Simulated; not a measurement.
**Ti6ClO12: geometry relaxation (part 1 of 5)**

- system: Ti6ClO12 (slab, 19 atoms in the cell)
- method: DFT PBE+D3(BJ), scalar-relativistic, plane waves, PAW, spin-polarised

The structure derives from an entry of the Crystallography Open Database. The input holds or restrains some coordinates.

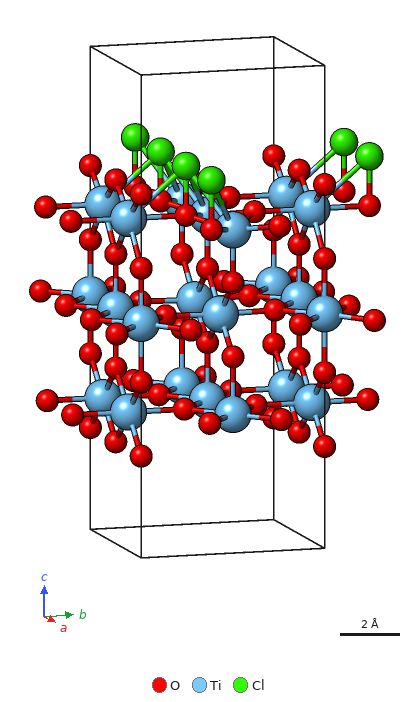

Figure 1. The input geometry (ball-and-stick view of the 2 × 1 repeat of the cell, with the vacuum cut short, seen slightly off an axis; bonded neighbours outside the cell are drawn too).

## Summary

- outcome: converged under the restraints of the input
- electrons treated: 151
- free energy: −22911.9080 eV
- work function, top face: 8.36 eV
- work function, bottom face: 6.85 eV
- Fermi energy: −1.302 eV
- gap on the k-point mesh: none (metallic)
- net moment of the cell: 0.33 μB
- integrated absolute moment: 0.39 μB
- final volume: 540.36 Å³
- work function (upper face): 8.36 eV
- largest force (length of the vector) at the end, held atoms and coordinates included: 2.902 eV/Å
- hardware: 4 threads of Intel Xeon (Granite Rapids), 32 GiB of memory available, shared host
- wall time: 18 min (CPU time 72 min)
- peak memory: 2.3 GiB

Warnings of the run: the exchange-correlation potential is rough where the density is thin.

## Input
```yaml
crystal:
  lattice:
    - [2.9542647319, 0.0, 0.0]
    - [0.0, 6.5169289198, 0.0]
    - [0.0, 0.0, 28.0666474744]
  atoms:
    - { symbol: O, position: [0.0, 0.0, 0.3028505634] }
    - { symbol: Ti, position: [0.0, 0.5, 0.348273134] }
    - { symbol: Ti, position: [0.5, 0.0, 0.348273134] }
    - { symbol: O, position: [0.5, 0.3043772929, 0.348273134] }
    - { symbol: O, position: [0.5, 0.6956227071, 0.348273134] }
    - { symbol: O, position: [0.0, 0.0, 0.3936957046] }
    - { symbol: O, position: [0.0, 0.5, 0.4189479513] }
    - { symbol: Ti, position: [0.0, 0.0, 0.466050502] }
    - { symbol: Ti, position: [0.5, 0.5, 0.4626308303] }
    - { symbol: O, position: [0.5, 0.7978692218, 0.464092822] }
    - { symbol: O, position: [0.5, 0.2021307782, 0.464092822] }
    - { symbol: O, position: [0.0, 0.5, 0.5099799797] }
    - { symbol: O, position: [0.0, 0.0, 0.5336369368] }
    - { symbol: Ti, position: [0.0, 0.5, 0.5749904255] }
    - { symbol: Ti, position: [0.5, 0.0, 0.5862077428] }
    - { symbol: O, position: [0.5, 0.3134592336, 0.5862939988] }
    - { symbol: O, position: [0.5, 0.6865407664, 0.5862939988] }
    - { symbol: O, position: [0.0, 0.0, 0.6247544904] }
    - { symbol: Cl, position: [0.5, 0.3134592336, 0.6468447668], spin: 1.0 }
basis:
  ecutwfc: 420
kpoints:
  mp_grid: { grid: [9, 4, 1] }
hamiltonian:
  xc: pbe
  dispersion: d3bj
scf:
  occupations: { method: gaussian, width: 0.05 }
output:
  forces: true
  eigenvalues: true
  populations: true
  write_density: true
  write_potential: true
  elf: true
  volumetric_format: npy
magnetization:
  spin_polarized: true
relax:
  adjacent_minimum: "off"
  f_tol: 0.03
  max_steps: 70
  constraints: [{ sites: [0, 1, 2, 3, 4, 5, 6] }]
efield:
  axis: 3
  dipole_correction: true
```

Run as:
```bash
dft run input.yaml --threads 4 --pin off --max-ram 10240MiB --backend cpu --events-out ev --progress --plain --runs-dir out
```

## Log
```
Engine: dft, x86_64-unknown-linux-gnu
Pseudopotentials: kind: paw
Pseudopotential: O, paw, valence charge 6, recommended cutoff 420 eV (normal), O.paw
Pseudopotential: Ti, paw, valence charge 12, recommended cutoff 420 eV (normal), Ti.paw
Pseudopotential: Cl, paw, valence charge 7, recommended cutoff 420 eV (normal), Cl.paw
Functional definition: PBE
  parameter kappa = 0.804
  parameter beta = 0.06672455060314922
  exchange = pbe_x(kappa = kappa, mu = beta*pi^2/3)
  correlation = pbe_c(beta = beta)
Crystal: 19 atoms, lattice volume = 540.360 Å³
Basis set: ecut = 420 eV, 10473 PW (Γ), exchange–correlation on 40×90×384 points (8 copies of the dense FFT grid, shifted against one another)
Bands: 95, of which v1, the nominal top of the filled ones, is band 76 counted from 1 (75 counted from 0)
Symmetry: 2 space group operations
k-points: 15 of 36 (time reversal used)
Non-local potential: O, projectors of the file, l = 0: 2, l = 1: 2, l = 2: 1
Non-local potential: Ti, projectors of the file, l = 0: 3, l = 1: 2, l = 2: 3, l = 3: 1
Non-local potential: Cl, projectors of the file, l = 0: 2, l = 1: 2, l = 2: 2
PAW form: soft (Blöchl's): semilocal exchange-correlation on the pseudo side does not see the compensation charge
PAW one-centre angular grid: O, 110 points (default); XC on 64 Gauss nodes
PAW one-centre angular grid: Ti, 590 points (default); XC on 64 Gauss nodes
PAW one-centre angular grid: Cl, 110 points (default); XC on 64 Gauss nodes
Initial density: superposition of atomic densities (neutral atoms: chi_scale 0, normalization atom)
Starting moments: Σ|m| = 1 μB on 1 of 19 sites
Initial wavefunctions: pseudopotential atomic-orbital guess
Functional: x = pbe(κ = 0.804, μ = 0.2195149727645171), c = pbe(β = 0.06672455060314922)
SCF iter   1: F=—  HF=-22937.393387 eV  |F-HF|=—  |Δ(HF+E_count)|=         —  Δρ=7.09e-2 (↑7.09e-2 ↓7.08e-2)  dr2=1.17e2  dr2_m=1.15e-1  M=0.783 μB ∫|m|=0.794 μB  β_m=1.00  ethr=3.10e-3  p=0.000 e·Å  D=2.61e-7 V/Å  ΔV_dip=-0.00 eV  dr2_dipole=1.73e-1  V_vac-E_F(+/−)=6.16/6.16 eV  ⟨swp⟩=7.0  Hψ=11639  notcnv=0
Mixer restart at iter 1: flushing history
efield: sawtooth ramp at fractional position 0.9248 (placed from the atoms, in the widest stretch of the axis that holds none; the zero of the levels goes with the place), width 0.1000; the density the first Hamiltonian is built on has a dipole p = 0.000 e·Å; the dipole correction subtracts the counter field D = 2.61e-7 V/Å, which shifts the + side's vacuum level by -0.00 eV against the − side's; the planar-averaged density in the ramp window peaks in size at 1.4e-6 e/Å³
preconditioner: auto → LDOS  [metal: Δε(μ)=0.038 eV  Ē_g=12.711 eV  σ=0.050 eV  W_gap=0.36  n_scr=80 (ndim 8)  ℏωp=16.2 eV  f_vac=0.582  D(μ)=3.93/eV (n_scr^D=20)]
spin=Collinear: LDOS preconditioning applied to the charge; magnetization (m = ρ↑ − ρ↓) channel mixes plain (no charge-response kernel on spin).
SCF iter   2: F=—  HF=-22912.443313 eV  |F-HF|=—  |Δ(HF+E_count)|=    2.50e1  Δρ=3.12e-2 (↑3.12e-2 ↓3.11e-2)  dr2=2.65e1  dr2_m=4.00e-2  M=0.781 μB ∫|m|=0.793 μB  β_m=0.30  ethr=3.10e-3  p=0.146 e·Å  D=4.90e-2 V/Å  ΔV_dip=-1.38 eV  dr2_dipole=2.76e-4  V_vac-E_F(+/−)=6.51/7.88 eV  ⟨swp⟩=4.0  Hψ=7493  notcnv=0  defer=368
density mixer auto → msr1: a metal under ldos (density of states about μ 1.12 of a free-electron gas's, 80 screened modes)
SCF iter   3: F=—  HF=-22910.576864 eV  |F-HF|=—  |Δ(HF+E_count)|=    1.87e0  Δρ=1.96e-2 (↑1.96e-2 ↓1.96e-2)  dr2=1.03e1  dr2_m=2.33e-2  M=0.714 μB ∫|m|=0.731 μB  β_m=0.27  ethr=3.10e-3  p=-0.085 e·Å  D=-2.84e-2 V/Å  ΔV_dip=0.80 eV  dr2_dipole=7.23e-1  V_vac-E_F(+/−)=6.10/5.31 eV  ⟨swp⟩=3.5  Hψ=5429  notcnv=0  defer=328
SCF iter   4: F=—  HF=-22909.095584 eV  |F-HF|=—  |Δ(HF+E_count)|=    1.48e0  Δρ=1.07e-2 (↑1.07e-2 ↓1.05e-2)  dr2=2.42e0  dr2_m=2.36e-2  M=0.751 μB ∫|m|=0.771 μB  β_m=0.40  ethr=3.10e-3  p=0.025 e·Å  D=8.26e-3 V/Å  ΔV_dip=-0.23 eV  dr2_dipole=2.20e-1  V_vac-E_F(+/−)=5.98/6.21 eV  ⟨swp⟩=2.0  Hψ=4745  notcnv=0  defer=350
SCF iter   5: F=—  HF=-22908.988805 eV  |F-HF|=—  |Δ(HF+E_count)|=   1.07e-1  Δρ=6.67e-3 (↑6.67e-3 ↓6.13e-3)  dr2=1.19e0  dr2_m=1.46e-2  M=0.852 μB ∫|m|=0.885 μB  β_m=0.39  ethr=1.60e-3  p=0.065 e·Å  D=2.16e-2 V/Å  ΔV_dip=-0.61 eV  dr2_dipole=9.05e-2  V_vac-E_F(+/−)=5.63/6.24 eV  ⟨swp⟩=2.0  Hψ=3748  notcnv=0  defer=353
SCF iter   6: F=—  HF=-22908.931912 eV  |F-HF|=—  |Δ(HF+E_count)|=   5.69e-2  Δρ=3.54e-3 (↑3.54e-3 ↓2.87e-3)  dr2=3.76e-1  dr2_m=5.56e-3  M=0.922 μB ∫|m|=0.964 μB  β_m=0.41  ethr=7.88e-4  p=0.087 e·Å  D=2.90e-2 V/Å  ΔV_dip=-0.81 eV  dr2_dipole=1.18e-2  V_vac-E_F(+/−)=5.35/6.16 eV  ⟨swp⟩=2.5  Hψ=3946  notcnv=0  defer=336
SCF iter   7: F=—  HF=-22908.923048 eV  |F-HF|=—  |Δ(HF+E_count)|=         —  Δρ=2.63e-3 (↑2.63e-3 ↓2.07e-3)  dr2=1.26e-1  dr2_m=3.35e-3  M=0.969 μB ∫|m|=1.023 μB  β_m=0.41  ethr=2.49e-4  p=0.084 e·Å  D=2.81e-2 V/Å  ΔV_dip=-0.79 eV  dr2_dipole=6.83e-3  V_vac-E_F(+/−)=5.12/5.90 eV  ⟨swp⟩=2.4  Hψ=4587  notcnv=0  defer=333
SCF iter   8: F=—  HF=-22908.915322 eV  |F-HF|=—  |Δ(HF+E_count)|=         —  Δρ=1.60e-3 (↑1.60e-3 ↓1.04e-3)  dr2=2.75e-2  dr2_m=2.68e-3  M=0.997 μB ∫|m|=1.065 μB  β_m=0.41  ethr=8.35e-5  p=0.103 e·Å  D=3.46e-2 V/Å  ΔV_dip=-0.97 eV  dr2_dipole=2.14e-3  V_vac-E_F(+/−)=4.99/5.96 eV  ⟨swp⟩=2.0  Hψ=4268  notcnv=0  defer=333
SCF iter   9: F=—  HF=-22908.915308 eV  |F-HF|=—  |Δ(HF+E_count)|=   1.39e-5  Δρ=1.13e-3 (↑1.13e-3 ↓7.48e-4)  dr2=1.06e-2  dr2_m=1.45e-3  M=0.998 μB ∫|m|=1.073 μB  β_m=0.54  ethr=1.82e-5  p=0.114 e·Å  D=3.80e-2 V/Å  ΔV_dip=-1.07 eV  dr2_dipole=5.27e-4  V_vac-E_F(+/−)=4.90/5.96 eV  ⟨swp⟩=2.0  Hψ=4120  notcnv=0  defer=333
SCF iter  10: F=—  HF=-22908.916034 eV  |F-HF|=—  |Δ(HF+E_count)|=         —  Δρ=7.06e-4 (↑7.06e-4 ↓6.09e-4)  dr2=8.60e-3  dr2_m=3.05e-4  M=0.999 μB ∫|m|=1.081 μB  β_m=0.54  ethr=7.05e-6  p=0.122 e·Å  D=4.08e-2 V/Å  ΔV_dip=-1.15 eV  dr2_dipole=3.99e-4  V_vac-E_F(+/−)=4.83/5.98 eV  ⟨swp⟩=2.1  Hψ=4426  notcnv=0  defer=333
SCF iter  11: F=—  HF=-22908.918143 eV  |F-HF|=—  |Δ(HF+E_count)|=   2.11e-3  Δρ=2.22e-4 (↑2.22e-4 ↓1.36e-4)  dr2=4.74e-4  dr2_m=5.73e-5  M=1.000 μB ∫|m|=1.087 μB  β_m=0.55  ethr=5.70e-6  p=0.130 e·Å  D=4.34e-2 V/Å  ΔV_dip=-1.22 eV  dr2_dipole=1.71e-6  V_vac-E_F(+/−)=4.77/5.98 eV  ⟨swp⟩=2.0  Hψ=4346  notcnv=0  defer=334
SCF iter  12: F=—  HF=-22908.918271 eV  |F-HF|=—  |Δ(HF+E_count)|=   1.27e-4  Δρ=9.44e-5 (↑9.44e-5 ↓7.31e-5)  dr2=1.11e-4  dr2_m=1.15e-5  M=1.000 μB ∫|m|=1.087 μB  β_m=0.58  ethr=3.14e-7  p=0.130 e·Å  D=4.36e-2 V/Å  ΔV_dip=-1.22 eV  dr2_dipole=1.02e-5  V_vac-E_F(+/−)=4.76/5.99 eV  ⟨swp⟩=2.9  Hψ=4694  notcnv=0  defer=334
SCF iter  13: F=—  HF=-22908.918342 eV  |F-HF|=—  |Δ(HF+E_count)|=   7.16e-5  Δρ=5.71e-5 (↑5.71e-5 ↓5.38e-5)  dr2=7.17e-5  dr2_m=9.46e-7  M=1.000 μB ∫|m|=1.087 μB  β_m=0.48  ethr=7.33e-8  p=0.130 e·Å  D=4.34e-2 V/Å  ΔV_dip=-1.22 eV  dr2_dipole=1.10e-6  V_vac-E_F(+/−)=4.77/5.99 eV  ⟨swp⟩=2.4  Hψ=4534  notcnv=0  defer=334
SCF iter  14: F=—  HF=-22908.918363 eV  |F-HF|=—  |Δ(HF+E_count)|=   2.07e-5  Δρ=2.08e-5 (↑2.05e-5 ↓2.08e-5)  dr2=8.31e-6  dr2_m=2.90e-7  M=1.000 μB ∫|m|=1.087 μB  β_m=0.51  ethr=4.75e-8  p=0.129 e·Å  D=4.34e-2 V/Å  ΔV_dip=-1.22 eV  dr2_dipole=7.39e-7  V_vac-E_F(+/−)=4.77/5.99 eV  ⟨swp⟩=2.0  Hψ=4264  notcnv=0  defer=334
SCF iter  15: F=—  HF=-22908.918367 eV  |F-HF|=—  |Δ(HF+E_count)|=   3.98e-6  Δρ=1.65e-5 (↑1.65e-5 ↓1.08e-5)  dr2=3.08e-6  dr2_m=3.10e-7  M=1.000 μB ∫|m|=1.087 μB  β_m=0.56  ethr=5.50e-9  p=0.129 e·Å  D=4.33e-2 V/Å  ΔV_dip=-1.22 eV  dr2_dipole=1.79e-7  V_vac-E_F(+/−)=4.77/5.99 eV  ⟨swp⟩=19.8  Hψ=29500  notcnv=0
SCF iter  16: F=-22908.918371 eV  HF=-22908.918372 eV  |F-HF|=3.05e-7  |Δ(HF+E_count)|=   4.71e-6  Δρ=6.55e-6 (↑6.55e-6 ↓6.25e-6)  dr2=8.88e-7  dr2_m=1.88e-8  M=1.000 μB ∫|m|=1.087 μB  ethr=2.04e-9  p=0.129 e·Å  D=4.33e-2 V/Å  ΔV_dip=-1.22 eV  dr2_dipole=5.70e-9  V_vac-E_F(+/−)=4.77/5.99 eV  ⟨swp⟩=11.9  Hψ=22152  notcnv=0
SCF 1 converged in 16 iterations: F = -22908.918371 eV  dr2 = 8.88e-7
  greatest PAW one-centre occupation: 0.999 electrons in one spin orbital (limit 2), on the Ti atom at site 8 (counted from 0), in its partial waves of l = 0
relax step   1: F+E_penalty+E_count = -22908.91837145 eV  Δ(F+E_penalty+E_count) = +0.000e0 eV  max|allowed force component| = 6.056e0 eV/Å  Δτ_max = 0.0000 Å  (16 SCF iters, dr2 threshold 2.25e-5 eV, accepted)
Initial density: handed on by an earlier stage of this run
Starting moments: Σ|m| = 1 μB on 1 of 19 sites; this step starts from the density that it was given
Initial wavefunctions: those handed on with the density
iter 1 solved again at ethr=9.57e-4 eV; its pass at ethr=3.10e-3 eV (dr2=1.44e0 eV) is discarded
```
